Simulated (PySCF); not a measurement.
**C₆H₈NOS+: runs on many settings**

Which settings matter for C₆H₈NOS+ (`CC(=O)c1c[n+](C)cs1`)?

Programs: PySCF 2.14.0, with density-fitted response routines of our own. Each step states its level of theory. These are calculated values for one molecule in the gas phase, unless marked as measured. Atoms are numbered from 0 throughout.

## 1. Starting geometry

17 atoms, charge 1, multiplicity 1; geometry from: GFN2-xTB.

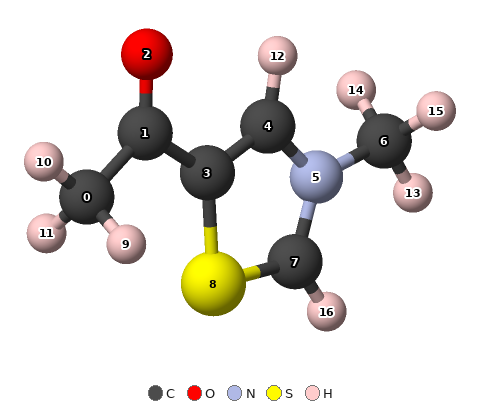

As it starts; carbon dark grey, oxygen red, nitrogen light blue, sulfur yellow, hydrogen pink, atoms numbered.

## 2. Shielding tensors: PBE0/pcSseg-1

The job: settings as JSON, then the geometry in Å.

```
{"job": {"kind": "nmr", "xc": "PBE0", "basis": "pcSseg-1"}, "charge": 1, "multiplicity": 1}
C     -1.098100    -0.816760     2.893409
C     -0.448919     0.251745     2.081662
O     -0.097489     1.328491     2.473167
C     -0.224080    -0.089685     0.632843
C      0.385139     0.730055    -0.270464
N      0.473630     0.195971    -1.514591
C      1.086855     0.893483    -2.616812
C     -0.054107    -1.015066    -1.592965
S     -0.690633    -1.568879    -0.134048
H     -0.478591    -1.712709     2.900965
H     -1.230952    -0.466702     3.913675
H     -2.068134    -1.078315     2.473013
H      0.769514     1.711752    -0.052399
H      1.012447     0.302369    -3.526719
H      0.591181     1.852995    -2.770289
H      2.139119     1.082212    -2.398037
H     -0.073876    -1.588926    -2.502320
```

With the program's defaults for keys left out, this is: GIAO PBE0/pcSseg-1 NMR shielding, non-relativistic, gas phase.

On the command line:

```bash
OMP_NUM_THREADS=1 python probes_run.py task.json out
```

One launch serves the whole session: the jobs run in the order shown.

Standard output:

```text
coarse grid: 15248 points
cycle   1  E = -760.5165355323  dE =  2.080e+00  |g| = 8.574e-01  |ddm| = 4.010e+00
cycle   2  E = -757.7830123343  dE =  2.734e+00  |g| = 2.782e+00  |ddm| = 3.336e+00
cycle   3  E = -760.6158929400  dE = -2.833e+00  |g| = 4.715e-01  |ddm| = 3.156e+00
cycle   4  E = -760.6703946877  dE = -5.450e-02  |g| = 2.296e-01  |ddm| = 5.810e-01
cycle   5  E = -760.6765982266  dE = -6.204e-03  |g| = 1.499e-01  |ddm| = 3.338e-01
cycle   6  E = -760.6824059519  dE = -5.808e-03  |g| = 3.045e-02  |ddm| = 1.580e-01
cycle   7  E = -760.6825641307  dE = -1.582e-04  |g| = 1.540e-02  |ddm| = 3.646e-02
cycle   8  E = -760.6826169716  dE = -5.284e-05  |g| = 2.459e-03  |ddm| = 1.426e-02
cycle   9  E = -760.6826183862  dE = -1.415e-06  |g| = 8.908e-04  |ddm| = 4.050e-03
final grid: 144176 points
cycle  10  E = -760.7470690420  dE = -2.107e-05  |g| = 1.362e-02  |ddm| = 3.538e-02
cycle  11  E = -760.7469746380  dE =  9.440e-05  |g| = 2.530e-02  |ddm| = 3.525e-02
cycle  12  E = -760.7471081999  dE = -1.336e-04  |g| = 2.695e-03  |ddm| = 2.560e-02
cycle  13  E = -760.7471096190  dE = -1.419e-06  |g| = 4.639e-04  |ddm| = 3.030e-03
cycle  14  E = -760.7471096644  dE = -4.533e-08  |g| = 2.739e-04  |ddm| = 8.359e-04
cycle  15  E = -760.7471096806  dE = -1.628e-08  |g| = 5.979e-05  |ddm| = 2.341e-04
cycle  16  E = -760.7471096814  dE = -7.590e-10  |g| = 2.415e-05  |ddm| = 8.118e-05
converged SCF energy = -760.7471096814

GIAO shielding tensors (ppm)
atom      isotropic    diamagn.    paramagn.     s11        s22        s33       span
  0 C      156.706     255.168     -98.461    134.236    143.233    192.648     58.412
  1 C       -0.183     241.580    -241.763   -111.910     16.102     95.260    207.170
  2 O     -339.394     400.722    -740.116   -929.178   -431.729    342.725   1271.903
  3 C       33.658     275.918    -242.260    -35.526     20.728    115.772    151.298
  4 C       41.812     255.890    -214.078    -33.467     33.450    125.452    158.919
  5 N       30.458     337.895    -307.438    -84.585     -0.638    176.596    261.181
  6 C      144.960     242.267     -97.307    121.656    124.278    188.946     67.290
  7 C       22.300     259.296    -236.996    -61.533     14.490    113.944    175.477
  8 S      219.412    1058.479    -839.067     55.604    151.859    450.773    395.169
  9 H       28.835      29.438      -0.603     25.027     29.108     32.371      7.344
 10 H       28.479      25.464       3.015     24.375     26.278     34.784     10.410
 11 H       28.836      29.511      -0.674     24.870     29.401     32.238      7.368
 12 H       22.987      34.408     -11.421     18.086     24.454     26.422      8.337
 13 H       27.311      25.949       1.362     22.182     26.742     33.010     10.828
 14 H       27.104      26.592       0.512     22.477     25.328     33.508     11.031
 15 H       27.120      26.536       0.584     22.678     25.105     33.576     10.898
 16 H       22.966      30.326      -7.360     19.194     23.739     25.965      6.772
```

Run time: 93 s. Hardware: 1 thread of Arm Neoverse N1, shared host; peak memory 0.91 GiB.

Shifts follow as δ = σ(reference) − σ, with reference shieldings (ppm) from runs at the same level and on the same kind of geometry: ¹H TMS 31.72, ¹³C TMS 186.9, ¹⁵N NH3 267.7, ¹⁷O H2O 336.1, ³³S CS2 504. The references are single molecules in the gas phase, so shifts against H2O, NH3, PH3, H3PO4 or CFCl3 are not on the usual liquid scales and can be off by tens of ppm. Atoms listed in one row are averaged.

```tsv
atoms	environment	σ (ppm)	δ (ppm)
C1	ketone carbonyl carbon	-0.2	187.1
C7	aromatic CH between two ring heteroatoms	22.3	164.6
C3	substituted aromatic carbon next to the ring sulfur	33.7	153.3
C4	aromatic CH next to a ring nitrogen	41.8	145.1
C6	methyl carbon bonded to N	145.0	42.0
C0	methyl carbon α to a carbonyl	156.7	30.2
H16	hydrogen on an aromatic CH between two ring heteroatoms	22.97	8.75
H12	hydrogen on an aromatic CH next to a ring nitrogen	22.99	8.73
H13, H14, H15	hydrogen on a methyl carbon bonded to N	27.18	4.54
H9, H10, H11	hydrogen on a methyl carbon α to a carbonyl	28.72	3.00
O2	ketone oxygen	-339.4	675.5
N5	cationic ring nitrogen	30.5	237.3
S8	aromatic ring sulfur	219	284
```

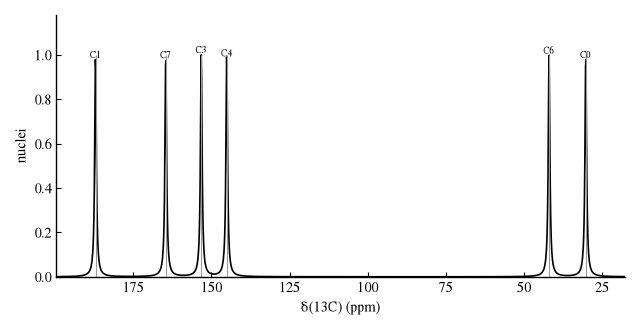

¹³C lines at the computed shifts, without couplings. Lines are broadened to a width of 0.63 ppm (Lorentzian).

Charges from the same density, by scheme (e):

```tsv
atoms	Mulliken	IAO	Hirshfeld	ESP fit
C0	-0.27	-0.49	-0.11	-0.60
C1	0.32	0.40	0.18	0.72
O2	-0.29	-0.35	-0.18	-0.43
C3	-0.61	-0.19	-0.01	-0.30
C4	0.47	-0.03	0.04	0.01
N5	-0.58	0.02	0.06	0.22
C6	-0.06	-0.32	-0.02	-0.41
C7	0.12	-0.15	0.06	-0.15
S8	0.47	0.53	0.29	0.29
```

Hirshfeld charges:

C0 -0.11; C1 0.18; O2 -0.18; C3 -0.01; C4 0.04; N5 0.06; C6 -0.02; C7 0.06; S8 0.29; H9 0.07; H10 0.08; H11 0.06; H12 0.10; H13 0.09; H14 0.09; H15 0.09; H16 0.11

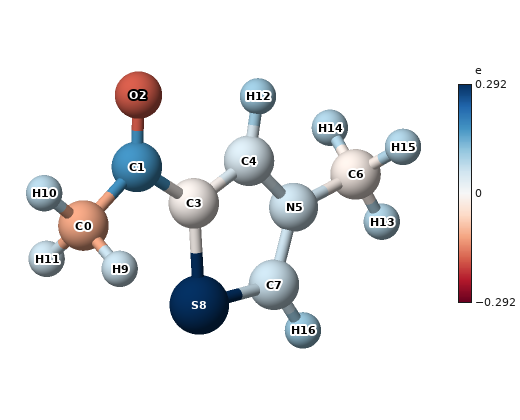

Hirshfeld charges, as colours on the atoms.

Mayer bond orders: C0–C1 1.05, C1–O2 2.06, C1–C3 0.85, C3–C4 1.48, C4–N5 1.07, N5–C6 0.86, N5–C7 1.35, C7–S8 1.31, S8–C3 1.21.

Ring of atoms C3, C4, N5, C7, S8: NICS(0) -12.9, NICS(1) -11.1, NICS(1)zz -25.4 ppm (means of both faces).

Orbitals, density, ELF and potential are computed afterwards from the orbital file.

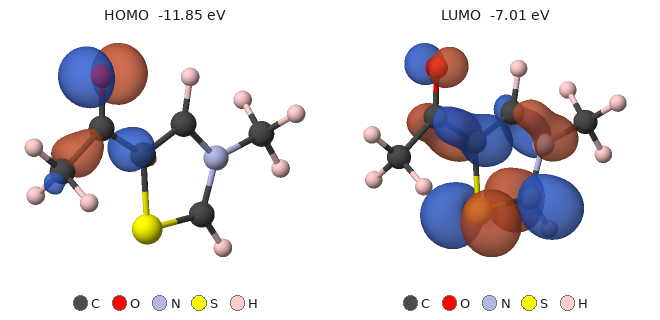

PBE0/pcSseg-1 orbitals near the gap, drawn at the value that encloses 70 % of each; the two colours are the two signs.

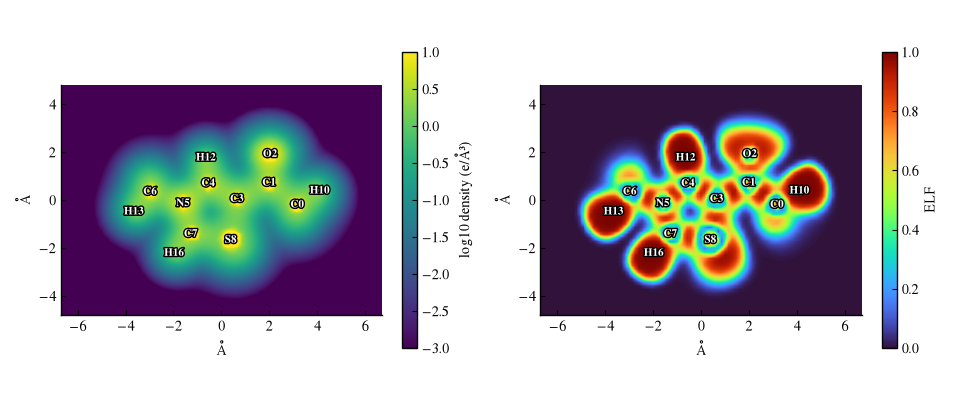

Density (left) and ELF (right) in a plane through or near 13 of the atoms.

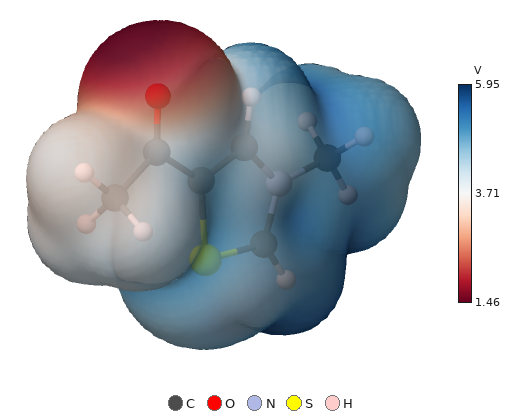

Electrostatic potential on the surface of density 0.002 e/bohr³; red is low, blue high. It runs from 1.46 V near O2 to 5.95 V near H16.

## 3. TDDFT and polarisability: PBE0/def2-SVPD

Same as in step 2 but for these lines:

```diff
@@ -1,2 +1,2 @@
-{"job": {"kind": "nmr", "xc": "PBE0", "basis": "pcSseg-1"}, "charge": 1, "multiplicity": 1}
+{"job": {"kind": "uv", "xc": "PBE0", "basis": "def2-SVPD", "nstates": 6, "ntriplets": 2}, "charge": 1, "multiplicity": 1}
 C     -1.098100    -0.816760     2.893409
```

Level: TDDFT PBE0/def2-SVPD, vertical, gas phase, core orbitals frozen in the response.

Standard output:

```text
coarse grid: 15248 points
cycle   1  E = -760.1936984322  dE =  1.999e+00  |g| = 8.276e-01  |ddm| = 8.070e+00
cycle   2  E = -757.4433059851  dE =  2.750e+00  |g| = 2.771e+00  |ddm| = 4.173e+00
cycle   3  E = -760.2936288634  dE = -2.850e+00  |g| = 4.508e-01  |ddm| = 3.671e+00
cycle   4  E = -760.3451999325  dE = -5.157e-02  |g| = 2.165e-01  |ddm| = 1.057e+00
cycle   5  E = -760.3505480397  dE = -5.348e-03  |g| = 1.461e-01  |ddm| = 7.249e-01
cycle   6  E = -760.3561479748  dE = -5.600e-03  |g| = 2.709e-02  |ddm| = 3.448e-01
cycle   7  E = -760.3562732545  dE = -1.253e-04  |g| = 1.509e-02  |ddm| = 7.236e-02
cycle   8  E = -760.3563265544  dE = -5.330e-05  |g| = 2.172e-03  |ddm| = 2.769e-02
cycle   9  E = -760.3563276707  dE = -1.116e-06  |g| = 8.962e-04  |ddm| = 1.047e-02
final grid: 144176 points
cycle  10  E = -760.4467655137  dE = -2.282e-05  |g| = 1.319e-02  |ddm| = 1.558e-01
cycle  11  E = -760.4466729004  dE =  9.261e-05  |g| = 2.436e-02  |ddm| = 5.251e-02
cycle  12  E = -760.4468045660  dE = -1.317e-04  |g| = 2.586e-03  |ddm| = 3.734e-02
cycle  13  E = -760.4468059661  dE = -1.400e-06  |g| = 4.231e-04  |ddm| = 4.607e-03
cycle  14  E = -760.4468060053  dE = -3.924e-08  |g| = 2.509e-04  |ddm| = 1.681e-03
cycle  15  E = -760.4468060192  dE = -1.387e-08  |g| = 5.989e-05  |ddm| = 4.958e-04
cycle  16  E = -760.4468060200  dE = -7.597e-10  |g| = 2.504e-05  |ddm| = 1.879e-04
converged SCF energy = -760.4468060200

Static polarisability (au): isotropic 90.989, principal 57.205 96.776 118.984

Singlet excitations
state   eV       nm        f      main configurations
  1   3.3744    367.4   0.00003   H->L 0.86, H->L+1 0.12
  2   4.6874    264.5   0.00001   H->L+1 0.84, H->L 0.13
  3   5.2261    237.2   0.15091   H-1->L 0.95
  4   5.8844    210.7   0.01349   H-2->L 0.55, H-1->L+1 0.29, H->L+2 0.13
  5   6.1104    202.9   0.00899   H->L+2 0.84, H-1->L+1 0.08
  6   6.5859    188.3   0.14302   H-1->L+1 0.55, H-2->L 0.33

Triplet excitations (Tamm-Dancoff, eV): 2.9394 3.5095
```

Run time: 2.1 min. Hardware: 1 thread of Arm Neoverse N1, shared host; peak memory 1.1 GiB.

Frontier orbitals and where they lie:

```tsv
orbital	eV	atoms
HOMO−3	-14.64	O2 29 %, C0 24 %, C1 15 %
HOMO−2	-13.90	S8 42 %, N5 19 %, C3 9 %
HOMO−1	-12.88	C4 23 %, C3 23 %, C7 19 %
HOMO	-11.84	O2 64 %, C1 12 %, C0 10 %
LUMO	-6.98	C7 26 %, S8 25 %, C3 13 %
LUMO+1	-5.78	C4 23 %, N5 19 %, C3 11 %
LUMO+2	-4.67	S8 57 %, C3 14 %, C7 12 %
```

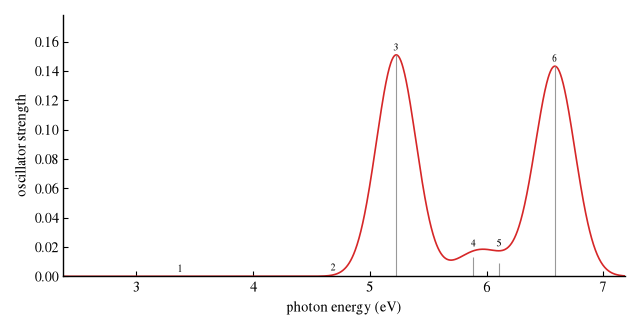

Absorption spectrum from the 6 singlet states computed; above the last one it falls off for lack of states. Lines are broadened to a width of 0.40 eV (Gaussian).

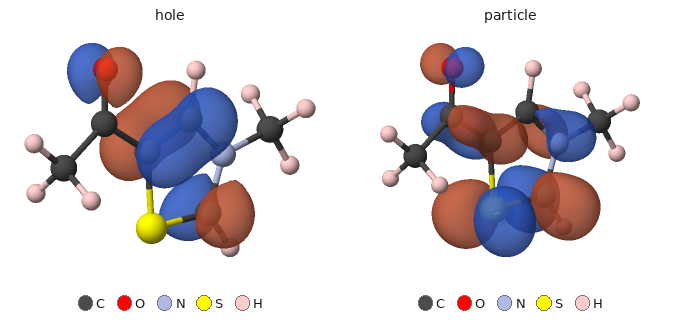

Leading natural transition orbitals of singlet state 3: the electron leaves the hole (left) for the particle orbital (right).

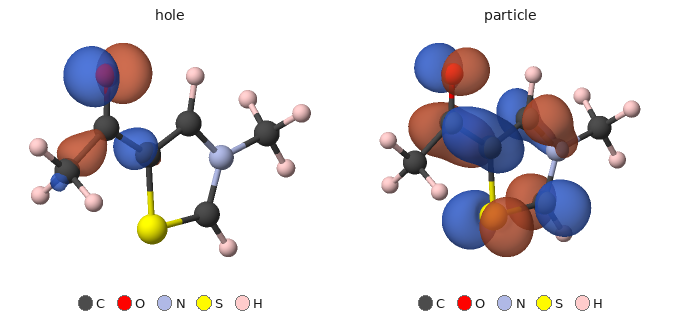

Leading natural transition orbitals of singlet state 1: the electron leaves the hole (left) for the particle orbital (right).

Ground-state properties from the same run:

```tsv
property	computed
polarisability (Å³)	13.48
HOMO–LUMO gap (eV)	4.85
−ε(HOMO) (eV)	11.84
```

(Continued in part 2 of 3.)
